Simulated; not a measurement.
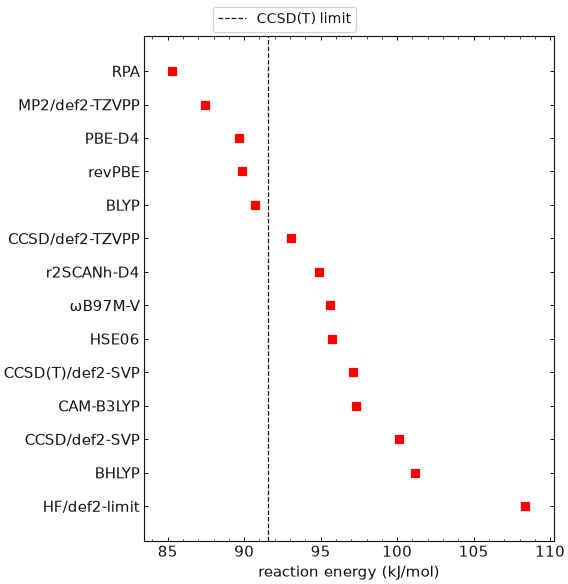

Electronic reaction energy of BNH₂BrCl (NB(Cl)Br) + BSiH₄OBr (BO[SiH2]Br) → BBr₂Cl (ClB(Br)Br) + BSiNH₆O (BO[SiH2]N) (SMILES in brackets) at several levels (functionals in def2-TZVPP unless a basis is named), isolated molecules at PBE0-D4 triple-zeta geometries, minima by their frequencies, no zero-point or thermal terms. The line is frozen-core CCSD(T) at the basis limit (MP2 extrapolated from triple and quadruple zeta, plus CCSD(T) less MP2 in a smaller set). RPA holds a correlation term that converges slowly with the basis, so part of the distance to the limit is basis error. No dispersion term is added to revPBE, BLYP, HSE06, CAM-B3LYP and BHLYP. The distance of MP2/def2-TZVPP, CCSD/def2-TZVPP, CCSD(T)/def2-SVP and CCSD/def2-SVP to the limit includes basis error.

Q: What range do the values span, the line included?

A: From 85.3 kJ/mol (RPA) to 108.4 kJ/mol (HF/def2-limit).

Q: Give the values.

A:
```
           level  kJ/mol  less CCSD(T) limit
             RPA    85.3                −6.2
  MP2/def2-TZVPP    87.4                −4.1
          PBE-D4    89.6                −1.9
          revPBE    89.9                −1.7
            BLYP    90.7                −0.8
 CCSD/def2-TZVPP    93.1                 1.5
      r2SCANh-D4    94.9                 3.4
         ωB97M-V    95.6                 4.1
           HSE06    95.7                 4.2
CCSD(T)/def2-SVP    97.1                 5.6
       CAM-B3LYP    97.3                 5.8
   CCSD/def2-SVP   100.1                 8.6
           BHLYP   101.1                 9.6
   HF/def2-limit   108.4                16.9
   CCSD(T) limit    91.5                 0.0
```

Known limits of this run: no scalar relativity up to krypton; outer-core shells are correlated without core-valence functions, which makes the correlated values less sure; one conformer of each flexible molecule.
